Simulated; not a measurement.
ThP: single-point calculation

System: ThP (2 atoms in the cell).
Method: DFT, PBE, plane waves, PAW, spin-orbit coupling.

The structure was built on a prototype by a generator; it need not be a known phase.

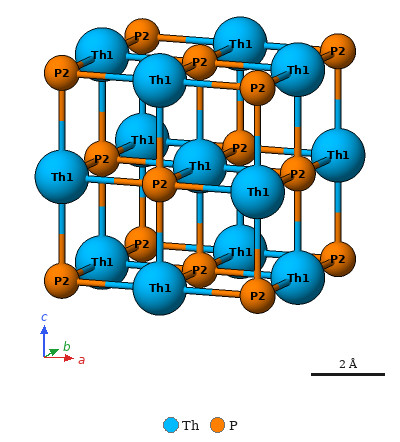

*The structure as given in the input (ball-and-stick view of the cell 4 times as large as that of the calculation, set on its symmetry axes, seen slightly off an axis; atoms are numbered from 1 in the order of the input).*

Near neighbours in the crystal (not all of them lie inside the picture): Th has 6 P at 2.93 Å; P has 6 Th at 2.93 Å.

Input file:
```yaml
crystal:
  lattice:
    - [0.0, 2.9260490134, 2.9260490134]
    - [2.9260490134, 0.0, 2.9260490134]
    - [2.9260490134, 2.9260490134, 0.0]
  atoms:
    - { symbol: Th, position: [0.5, 0.5, 0.5] }
    - { symbol: P, position: [0.0, 0.0, 0.0] }
basis:
  ecutwfc: 420
  ecutrho_ratio: 4
kpoints:
  mp_grid: { grid: [0, 10, 10] }
hamiltonian:
  xc: pbe
scf:
  occupations: { method: gaussian, width: 0.05 }
  max_iter: 50
output:
  forces: true
  stress: true
magnetization:
  noncollinear: true
  spin_orbit: true
```

Launched with:
```bash
dft run input.yaml --threads 4 --pin off --max-ram 8192MiB --backend cpu --events-out ev --progress --plain --runs-dir out
```

What the program printed:
```
Error: invalid value for `kpoints.mp_grid.grid`: each dimension must be in 1..=255
```

Outcome:

| quantity | value |
| --- | --- |
| outcome | refused by the program |
| space group (tolerance 0.01 Å) | Fm-3m (225) |
| hardware | 4 threads of Arm Neoverse N1, 24 GiB of memory available, shared host |

Diagnosis:

The input was spoiled on purpose: a mesh with a zero or a mesh and a spacing (`kpoints.mp_grid.grid`). The program refused the input: “invalid value for `kpoints.mp_grid.grid`: each dimension must be in 1..=255”

The run behind this (2 atoms in its input) lasted 0.17 s of wall time on 4 threads of Arm Neoverse N1. The machine was shared with other jobs. The program was a development build.
